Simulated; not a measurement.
ZrH₆O₄: several calculations on one system

### Relaxation

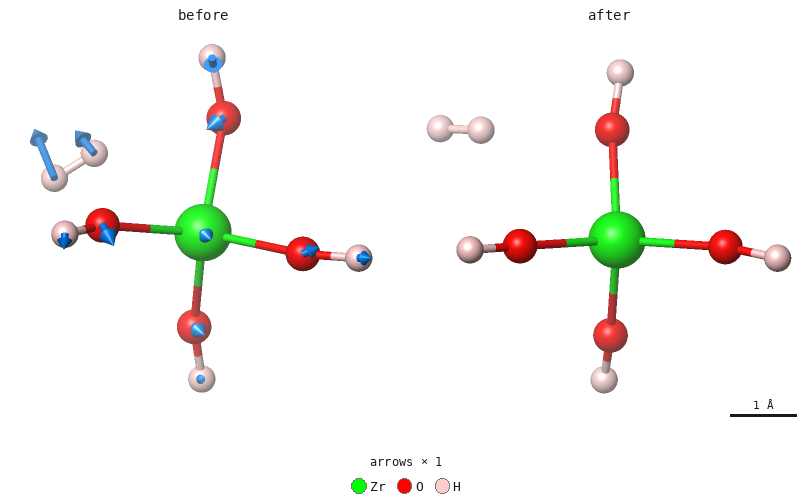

The structure of ZrH6O4 before (left) and after (right) a relaxation, at one scale. The blue arrows give the displacements, at their true length.

Style: ball-and-stick. Shown from a free direction.

The run was meant to prepare an end point of a later path (reaction) calculation, from a guessed geometry; whether the relaxed structure still is that end point isn't judged here.

Level of theory: RKS PBE-D4/def2-SVP. Set-up: no spin polarisation; force threshold 0.03 eV/Å; at most 50 steps.

Summarise the run.

Answer. The energy falls by 3.95 kcal/mol in 13 accepted moves (18 points after the start). The largest force component goes from 1.4 to 0.012 eV/Å. The line search rejected the trial steps at points 7, 10, 14, 15, 16 of the run, counted from 0. The forces were under the threshold at step 13 (counted from 0), but the run went on from there. An H atom moves most after the best rigid fit: 1.10 Å. Largest moves by element: H 1.10 Å, O 0.46 Å, Zr 0.28 Å. Near-neighbour distances that change, for instance: H–Zr 3.052 → 4.257 Å, H–Zr 2.733 → 3.566 Å, O–Zr 2.033 → 1.946 Å, H–H 0.724 → 0.771 Å. Bond angles that change, for instance: Zr–O–H 133.4° → 168.8°, Zr–O–H 160.7° → 177.6°, Zr–O–H 166.1° → 175.2°.

Limits of the set-up: the start holds two separate molecules, 2.2 Å apart at their closest, whose relative position is a soft coordinate.

### Relaxation

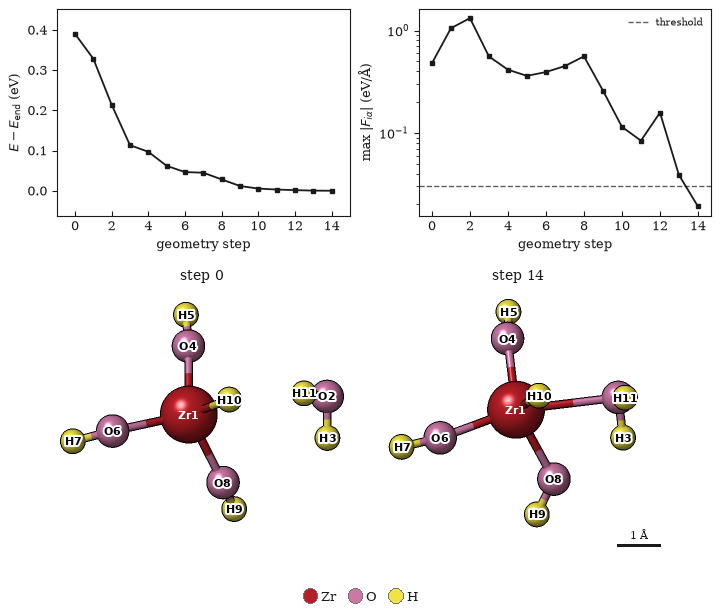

First and last geometry of a relaxation of ZrH₆O₄, with the history of the run. Style: ball-and-stick. Shown face on.

The run was meant to prepare an end point of a later path (reaction) calculation, from a guessed geometry; whether the relaxed structure still is that end point isn't judged here.

Level of theory: RKS PBE-D4/def2-SVP. Settings: no spin polarisation; force threshold 0.03 eV/Å; at most 50 steps.

**Did the run converge, and what did it change?**

It converged. Over 14 geometry steps the energy falls by 0.390 eV. The largest force component goes from 0.48 to 0.019 eV/Å. The largest move after the best rigid fit is that of O2, 0.59 Å. By element the largest moves are O 0.59 Å, H 0.55 Å, Zr 0.29 Å. Near-neighbour distances that change, for instance: Zr1–O2 3.260 → 2.403 Å, Zr1–H3 3.281 → 2.598 Å, Zr1–H11 2.891 → 2.732 Å, Zr1–O8 1.940 → 2.008 Å. New bonds form, among them: Zr1–O2 (3.26 → 2.40 Å). Among the angles between lasting bonds that change: Zr1–O8–H9 157.5° → 129.4°, Zr1–O4–H5 172.2° → 159.4°, O6–Zr1–O8 110.4° → 102.1°. Cost: 12 s on 4 threads of INTEL(R) XEON(R) PLATINUM 8581C CPU @ 2.30GHz (Emerald Rapids), on a shared host, peak memory 0.19 GiB.

| step | E − E(0), eV | largest force component, eV/Å |
| --- | --- | --- |
| 0 | 0.0000 | 0.4796 |
| 1 | -0.0619 | 1.0535 |
| 2 | -0.1763 | 1.3200 |
| 3 | -0.2768 | 0.5576 |
| 4 | -0.2934 | 0.4142 |
| 5 | -0.3283 | 0.3604 |
| 6 | -0.3438 | 0.3930 |
| 7 | -0.3454 | 0.4498 |
| 8 | -0.3620 | 0.5592 |
| 9 | -0.3784 | 0.2590 |
| 10 | -0.3848 | 0.1144 |
| 11 | -0.3872 | 0.0840 |
| 12 | -0.3887 | 0.1576 |
| 13 | -0.3899 | 0.0388 |
| 14 | -0.3902 | 0.0191 |

### Path

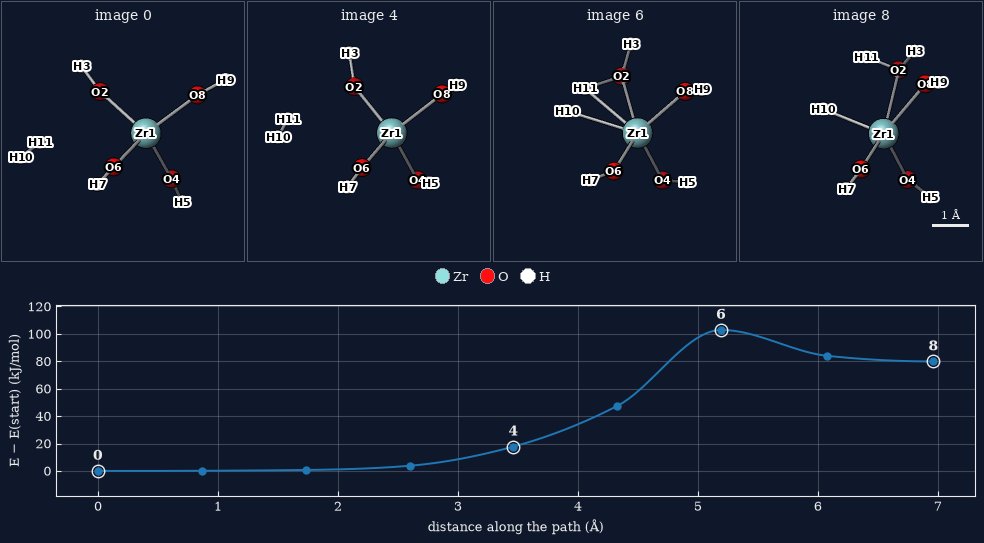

A nudged-elastic-band calculation for ZrH6O4, made up at the start of ZrH₄O₄ and H₂. Images are numbered from 0 (start) to 8 (end). The picture is a ball-and-stick view, seen at a tilt.

Computed with an electronic-structure code, RKS PBE-D4/def2-SVP. Settings: 7 movable images; climbing image; force threshold 0.05 eV/Å; iteration limit 60; starting path through a guess of the saddle point.

Read off the barrier and say what moves.

Answer. Forward barrier 102.9 kJ/mol, backward barrier 23.0 kJ/mol, with image 6 at the top; the reaction energy is +79.9 kJ/mol. Breaking: H10–H11 (0.77 → 1.05 at the top → 2.18 Å). Forming: O2–H11 (2.45 → 1.24 at the top → 0.98 Å), Zr1–H10 (4.26 → 2.08 at the top → 1.90 Å). The band converged in 30 iterations, with a climbing image at the top.

Limits of the set-up: the start holds two separate molecules, 2.4 Å apart at their closest, whose relative position is a soft coordinate.

Cost: 2.7 min on 4 threads of INTEL(R) XEON(R) PLATINUM 8581C CPU @ 2.30GHz (Emerald Rapids) (shared host), peak memory 0.2 GiB.
